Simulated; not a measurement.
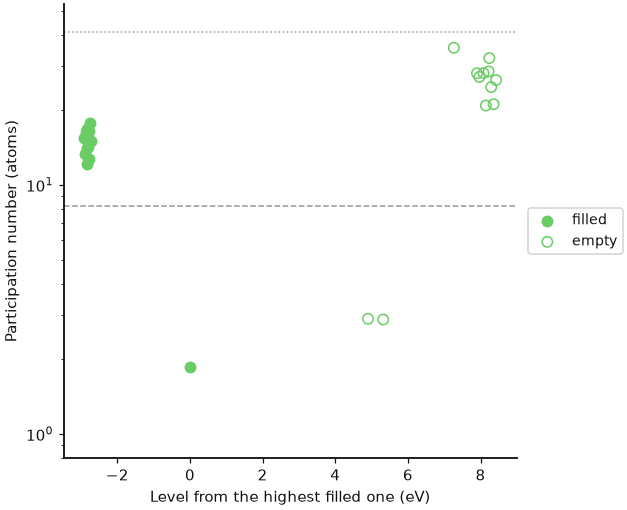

Levels near the gap of a 41-atom cell against the number of atoms over which each spreads (dotted: all atoms; dashed: a fifth of them). Host CsCaF₃ with interstitial N.

Calculation on Cs8Ca8F24N (defect cell), 41 atoms in the cell, cell charge +1 e.

Method: DFT, HSE06, PAW, plane waves, one k point, (0.25, 0.25, 0.25).

### Which of these levels are localised (under the dashed line)?

3 of the 24 levels shown spread over less than a fifth of the cell: 0.00 eV (filled, over about 2 atoms, mostly N), 4.90 eV (empty, over about 3 atoms, mostly N) and 5.32 eV (empty, over about 3 atoms, mostly N).

### How far apart are the highest filled and the lowest empty level?

The lowest empty level lies 4.90 eV above the highest filled one.

One k point in a finite cell, so levels carry errors of tenths of an eV.

Time and hardware: the HSE06 single point behind this (41 atoms in its input) took 2.6 min of wall time on 8 threads of Arm Neoverse V1. The host was shared with other jobs. The program was a development build.
